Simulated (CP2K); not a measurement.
**B2NH2OF (SMILES OB1NB1F): BLYP-D3(BJ)/DZVP-MOLOPT-SR-GTH (core potential)**

Aim: the vertical ionisation energy of B2NH2OF at BLYP-D3(BJ)/DZVP-MOLOPT-SR-GTH (core potential), from 2 runs. 

Program for the calculation: CP2K 2026.2.

2 further runs of the same task are left out: 2 set aside as unsound or not needed.

### 1 The structure to begin with

B2NH2OF: 7 atoms, total charge 0, spin state singlet. As SMILES, `OB1NB1F`. The shape is that of a PBE0-D4/def2-TZVP optimisation. This is one conformer, not always the lowest.

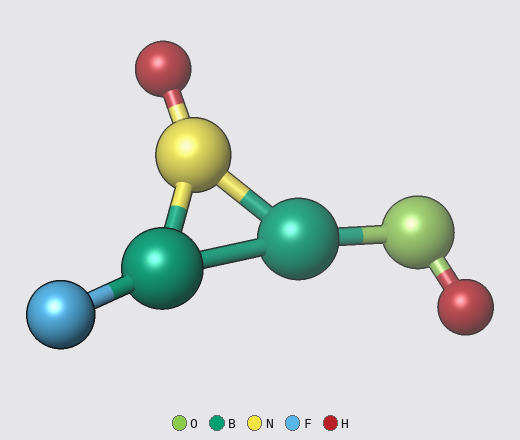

The structure, seen from a chosen angle (oxygen green, boron teal, nitrogen yellow, fluorine blue, hydrogen red).

### 2 The energy at BLYP-D3(BJ)/DZVP-MOLOPT-SR-GTH (core potential)

Contents of qs.inp:

```
&FORCE_EVAL
  METHOD QS
  &DFT
    BASIS_SET_FILE_NAME BASIS_MOLOPT
    POTENTIAL_FILE_NAME GTH_POTENTIALS
    CHARGE 0
    MULTIPLICITY 1
    &QS
      METHOD GPW
      EPS_DEFAULT 1.0E-10
    &END QS
    &MGRID
      CUTOFF 400
      REL_CUTOFF 50
      NGRIDS 4
    &END MGRID
    &POISSON
      PERIODIC NONE
      POISSON_SOLVER MULTIPOLE
    &END POISSON
    &SCF
      SCF_GUESS ATOMIC
      EPS_SCF 1.0E-06
      MAX_SCF 30
      &OT ON
        MINIMIZER DIIS
        PRECONDITIONER FULL_ALL
      &END OT
      &OUTER_SCF
        EPS_SCF 1.0E-06
        MAX_SCF 5
      &END OUTER_SCF
    &END SCF
    &XC
      &XC_FUNCTIONAL BLYP
      &END XC_FUNCTIONAL
      &VDW_POTENTIAL
        POTENTIAL_TYPE PAIR_POTENTIAL
        &PAIR_POTENTIAL
          TYPE DFTD3(BJ)
          PARAMETER_FILE_NAME dftd3.dat
          REFERENCE_FUNCTIONAL BLYP
          R_CUTOFF 15
        &END PAIR_POTENTIAL
      &END VDW_POTENTIAL
    &END XC
    &PRINT
      &MOMENTS
        PERIODIC F
        REFERENCE COM
        MAX_MOMENT 1
      &END MOMENTS
      &MO_CUBES
        NLUMO 3
        NHOMO -1
        WRITE_CUBE F
      &END MO_CUBES
      &HIRSHFELD OFF
      &END HIRSHFELD
    &END PRINT
  &END DFT
  &SUBSYS
    &CELL
      ABC [angstrom] 10.1 9.6 10.3
      PERIODIC NONE
    &END CELL
    &COORD
      UNIT bohr
      O     -2.4126133     0.3333477     2.4719507
      B     -0.7162062     0.2838369     0.5748547
      N      1.1946849    -1.4516876    -0.1791460
      B      1.1092692     0.6419400    -1.8029877
      F      2.3621577     1.3683507    -3.8272623
      H     -3.4570650     1.8145150     2.4441718
      H      2.0356130    -3.1188040     0.2322473
    &END COORD
    &TOPOLOGY
      &CENTER_COORDINATES
      &END CENTER_COORDINATES
    &END TOPOLOGY
    &KIND O
      BASIS_SET DZVP-MOLOPT-SR-GTH-q6
      POTENTIAL GTH-BLYP-q6
    &END KIND
    &KIND B
      BASIS_SET DZVP-MOLOPT-SR-GTH-q3
      POTENTIAL GTH-BLYP-q3
    &END KIND
    &KIND N
      BASIS_SET DZVP-MOLOPT-SR-GTH-q5
      POTENTIAL GTH-BLYP-q5
    &END KIND
    &KIND F
      BASIS_SET DZVP-MOLOPT-SR-GTH-q7
      POTENTIAL GTH-BLYP-q7
    &END KIND
    &KIND H
      BASIS_SET DZVP-MOLOPT-SR-GTH-q1
      POTENTIAL GTH-BLYP-q1
    &END KIND
  &END SUBSYS
&END FORCE_EVAL
&GLOBAL
  PROJECT_NAME qs
  RUN_TYPE ENERGY
  PRINT_LEVEL MEDIUM
&END GLOBAL
```

Started as:

```bash
$ OMP_NUM_THREADS=1 cp2k.psmp -i qs.inp > qs.out 2>&1
```

The log of the run:

```text
CP2K| version string:                                       CP2K version 2026.2
 CP2K| Input file name                                                    qs.inp

 GLOBAL| Basis set file name                                        BASIS_MOLOPT
 GLOBAL| Potential file name                                      GTH_POTENTIALS
 GLOBAL| Coordinate file name                                      __STD_INPUT__
 GLOBAL| Method name                                                        CP2K
 GLOBAL| Project name                                                         qs
 GLOBAL| Run type                                                         ENERGY
 GLOBAL| FFT library                                                       FFTW3
 GLOBAL| Diagonalization library                                       ScaLAPACK
 GLOBAL| Global print level                                               MEDIUM
 GLOBAL| Total number of message passing processes                             1
 GLOBAL| Number of threads for this process                                    1
 GLOBAL| CPU model name                                                  UNKNOWN

 CELL| Volume [angstrom^3]:                                           998.688000
 CELL| Vector a [angstrom]:      10.100     0.000     0.000   |a| =    10.100000
 CELL| Vector b [angstrom]:       0.000     9.600     0.000   |b| =     9.600000
 CELL| Vector c [angstrom]:       0.000     0.000    10.300   |c| =    10.300000
 CELL| Angle (b,c), alpha [degree]:                                    90.000000
 CELL| Angle (a,c), beta  [degree]:                                    90.000000
 CELL| Angle (a,b), gamma [degree]:                                    90.000000
 CELL| Numerically orthorhombic:                                             YES
 CELL| Periodicity                                                          NONE

 GENERATE|  Preliminary Number of Bonds generated:                             0
 GENERATE|  Achieved consistency in connectivity generation.

 PW_GRID| Information for grid number                                          1
 PW_GRID| Cutoff [a.u.]                                                     30.0
 PW_GRID| spherical cutoff:                                                   NO
 PW_GRID|   Bounds   1              0      49                Points:          50
 PW_GRID|   Bounds   2              0      49                Points:          50
 PW_GRID|   Bounds   3              0      49                Points:          50
 PW_GRID| Volume element (a.u.^3)  0.5392E-01     Volume (a.u.^3)      6739.4808
 PW_GRID| Grid span                                                    HALFSPACE

 DFT| Spin restricted Kohn-Sham (RKS) calculation                            RKS
 DFT| Multiplicity                                                             1
 DFT| Number of spin states                                                    1
 DFT| Charge                                                                   0
 DFT| Self-interaction correction (SIC)                                       NO
 DFT| Cutoffs: density                                              1.000000E-10
 DFT|          gradient                                             1.000000E-10
 DFT|          tau                                                  1.000000E-10
 DFT|          cutoff_smoothing_range                               0.000000E+00
 DFT| XC density smoothing                                                  NONE
 DFT| XC derivatives                                                          PW

 FUNCTIONAL| BECKE88:
 FUNCTIONAL| LYP:

 vdW POTENTIAL|                                                   Pair Potential
 vdW POTENTIAL|          DFT-D3 (Version 3.1)
 vdW POTENTIAL|          Potential Form: S. Grimme et al, JCP 132: 154104 (2010)
 vdW POTENTIAL|          BJ Damping: S. Grimme et al, JCC 32: 1456 (2011)
 vdW POTENTIAL|          Cutoff Radius [Bohr]:                             28.35
 vdW POTENTIAL|          s6 Scaling Factor:                               1.0000
 vdW POTENTIAL|          a1 Damping Factor:                               0.4298
 vdW POTENTIAL|          s8 Scaling Factor:                               2.6996
 vdW POTENTIAL|          a2 Damping Factor:                               4.2359
 vdW POTENTIAL|          Cutoff for CN calculation:                   0.1000E-05

 QS| Method:                                                                 GPW
 QS| Density plane wave grid type                        NON-SPHERICAL FULLSPACE
 QS| Number of grid levels:                                                    4
 QS| Density cutoff [a.u.]:                                                200.0
 QS| Multi grid cutoff [a.u.]: 1) grid level                               200.0
 QS|                           2) grid level                                66.7
 QS|                           3) grid level                                22.2
 QS|                           4) grid level                                 7.4
 QS| Grid level progression factor:                                          3.0
 QS| Relative density cutoff [a.u.]:                                        25.0
 QS| Interaction thresholds: eps_pgf_orb:                                1.0E-05
 QS|                         eps_filter_matrix:                          0.0E+00
 QS|                         eps_core_charge:                            1.0E-12
 QS|                         eps_rho_gspace:                             1.0E-10
 QS|                         eps_rho_rspace:                             1.0E-10
 QS|                         eps_gvg_rspace:                             1.0E-05
[... 193 lines left out ...]
  Step     Update method      Time    Convergence         Total energy    Change
[... 1 line left out ...]
  Decoupling Energy:                                               0.0012305543
[... 1 line left out ...]
  Decoupling Energy:                                               0.0039966546
[... 1 line left out ...]
  Decoupling Energy:                                               0.0006136420
[... 1 line left out ...]
  Decoupling Energy:                                               0.0001255646
[... 1 line left out ...]
  Decoupling Energy:                                               0.0000717429
[... 1 line left out ...]
  Decoupling Energy:                                               0.0001353987
[... 1 line left out ...]
  Decoupling Energy:                                               0.0000489825
[... 1 line left out ...]
  Decoupling Energy:                                               0.0000401854
[... 1 line left out ...]
  Decoupling Energy:                                               0.0000455424
[... 1 line left out ...]
  Decoupling Energy:                                               0.0000560801
[... 1 line left out ...]
  Decoupling Energy:                                               0.0000437897
[... 1 line left out ...]
  Decoupling Energy:                                               0.0000538321
[... 1 line left out ...]
  Decoupling Energy:                                               0.0000514116
[... 1 line left out ...]
  Decoupling Energy:                                               0.0000538015
[... 1 line left out ...]
  Decoupling Energy:                                               0.0000519984
[... 1 line left out ...]
  Decoupling Energy:                                               0.0000539435
[... 1 line left out ...]
  Decoupling Energy:                                               0.0000533991
[... 1 line left out ...]
  Decoupling Energy:                                               0.0000532913
[... 1 line left out ...]
  Decoupling Energy:                                               0.0000530055
[... 1 line left out ...]
  Decoupling Energy:                                               0.0000534918
[... 1 line left out ...]
  Decoupling Energy:                                               0.0000532308
[... 1 line left out ...]
  Decoupling Energy:                                               0.0000532674
[... 1 line left out ...]
  Decoupling Energy:                                               0.0000531913
[... 1 line left out ...]
  Decoupling Energy:                                               0.0000532608
[... 1 line left out ...]
  Decoupling Energy:                                               0.0000532049
[... 1 line left out ...]
  Decoupling Energy:                                               0.0000532001
[... 1 line left out ...]
  Decoupling Energy:                                               0.0000531905
[... 1 line left out ...]
  Decoupling Energy:                                               0.0000532184
[... 1 line left out ...]
  Decoupling Energy:                                               0.0000531905
[... 1 line left out ...]
  Decoupling Energy:                                               0.0000532002
[... 11 lines left out ...]
  Core Hamiltonian energy:                                     42.74840134506051
  Hartree energy:                                              59.81582137741496
  Exchange-correlation energy:                                -13.55047907018881
  Dispersion energy:                                           -0.00776787213853
[... 1 line left out ...]
  Total energy:                                               -57.07981794402353

  outer SCF iter =    1 RMS gradient =   0.36E-05 energy =        -57.0798179440

  ----------------------------------- OT ---------------------------------------
  Minimizer      : DIIS                : direct inversion
                                         in the iterative subspace
                                         using   7 DIIS vectors
                                         safer DIIS on
  Preconditioner : FULL_ALL            : diagonalization, state selective
  Precond_solver : DEFAULT
  stepsize       :    0.15000000                  energy_gap     :    0.08000000
  eps_taylor     :   0.10000E-15                  max_taylor     :             4
  ----------------------------------- OT ---------------------------------------

  Step     Update method      Time    Convergence         Total energy    Change
  ------------------------------------------------------------------------------
  Decoupling Energy:                                               0.0000531924
     1 OT DIIS     0.15E+00    1.4     0.00000303       -57.0798179452 -1.19E-09
  Decoupling Energy:                                               0.0000532006
     2 OT DIIS     0.15E+00    0.7     0.00000139       -57.0798179460 -8.30E-10
  Decoupling Energy:                                               0.0000531956
     3 OT DIIS     0.15E+00    0.7     0.00000088       -57.0798179462 -1.33E-10

  *** SCF run converged in     3 steps ***

  Electronic density on regular grids:        -26.0000000916       -0.0000000916
  Core density on regular grids:               25.9999999981       -0.0000000019
  Total charge density on r-space grids:       -0.0000000934
  Total charge density g-space grids:          -0.0000000934

  Overlap energy of the core charge distribution:               0.00000612963229
  Self energy of the core charge distribution:               -146.08579985380393
  Core Hamiltonian energy:                                     42.74843602622603
  Hartree energy:                                              59.81579404280836
  Exchange-correlation energy:                                -13.55048641889626
  Dispersion energy:                                           -0.00776787213853

  Total energy:                                               -57.07981794617205

  outer SCF iter =    2 RMS gradient =   0.88E-06 energy =        -57.0798179462
  outer SCF loop converged in   2 iterations or   33 steps

 !-----------------------------------------------------------------------------!
                     Mulliken Population Analysis

 #  Atom  Element  Kind  Atomic population                           Net charge
       1     O        1          6.202635                             -0.202635
       2     B        2          2.950660                              0.049340
       3     N        3          4.935028                              0.064972
       4     B        2          2.960536                              0.039464
       5     F        4          7.194153                             -0.194153
       6     H        5          0.860426                              0.139574
       7     H        5          0.896563                              0.103437
 # Total charge                             26.000000                 -0.000000

 !-----------------------------------------------------------------------------!

 ELECTRIC/MAGNETIC MOMENTS
  Reference Point [Bohr]             10.44610849      9.99388957      9.77305008
  Charges
    Electronic=    -26.00000000    Core=    26.00000000    Total=    -0.00000000
  Dipoles are based on the traditional operator.
  Dipole moment [Debye]
    X= -0.5040753E+00 Y= -0.4105068E+00 Z=  0.9008399E+00  Total=      1.1109097

  Eigenvalues of the occupied subspace spin            1
 ---------------------------------------------
      -1.10458936     -0.94600530     -0.80791351     -0.54047609
      -0.50864627     -0.47144145     -0.39680931     -0.39447770
      -0.36128060     -0.33466592     -0.32075570     -0.27498598
      -0.21334223
 Fermi Energy [eV] :   -5.805337

  Using OT eigensolver for additional unoccupied orbitals spin            1
  Lowest Eigenvalues of the unoccupied subspace spin            1
 -----------------------------------------------------
 WARNING : did not converge in ot_eigensolver
 number of iterations          299  exceeded maximum
 current gradient / target gradient   1.3009762592697228E-004  /    1.0000000000000001E-005
      -0.02038772      0.04620785      0.06566672

 HOMO - LUMO gap [eV] :    5.250559

 ENERGY| Total FORCE_EVAL ( QS ) energy [hartree]            -57.079817946172049

 MEMORY| Estimated peak process memory [MiB]                                 822

 -------------------------------------------------------------------------------
 ----                             MULTIGRID INFO                            ----
 -------------------------------------------------------------------------------
 count for grid        1:          30065          cutoff [a.u.]          200.00
 count for grid        2:          11247          cutoff [a.u.]           66.67
 count for grid        3:           6622          cutoff [a.u.]           22.22
 count for grid        4:           1442          cutoff [a.u.]            7.41
 total gridlevel count  :          49376

 -------------------------------------------------------------------------------
 -                                                                             -
 -                                T I M I N G                                  -
 -                                                                             -
 -------------------------------------------------------------------------------
 SUBROUTINE                       CALLS  ASD         SELF TIME        TOTAL TIME
                                MAXIMUM       AVERAGE  MAXIMUM  AVERAGE  MAXIMUM
 CP2K                                 1  1.0    0.079    0.079   25.498   25.498
 qs_energies                          1  2.0    0.000    0.000   25.045   25.045
 scf_env_do_scf                       1  3.0    0.000    0.000   23.830   23.830
 scf_env_do_scf_inner_loop           33  4.0    0.002    0.002   22.563   22.563
 qs_ks_update_qs_env                 35  5.0    0.000    0.000   19.679   19.679
 rebuild_ks_matrix                   33  6.0    0.000    0.000   19.678   19.678
 qs_ks_build_kohn_sham_matrix        33  7.0    0.003    0.003   19.678   19.678
 fft_wrap_pw1pw2                    567 10.3    0.008    0.008   15.745   15.745
 fft_wrap_pw1pw2_200                366 11.8    0.118    0.118   15.156   15.156
 qs_vxc_create                       33  8.0    0.001    0.001   14.221   14.221
 xc_vxc_pw_create                    33  9.0    0.270    0.270   14.221   14.221
 fft3d_s                            568 12.3    9.672    9.672    9.681    9.681
 xc_pw_derive                       198 11.0    0.002    0.002    9.214    9.214
 xc_rho_set_and_dset_create          33 10.0    0.873    0.873    7.082    7.082
 xc_pw_divergence                    33 10.0    0.001    0.001    6.778    6.778
 -------------------------------------------------------------------------------

 -------------------------------------------------------------------------------
```

Run time: 26 s. Hardware: 1 thread of Arm Neoverse V2, shared host; peak memory 0.8 GiB.

[end of part 1 of 2]
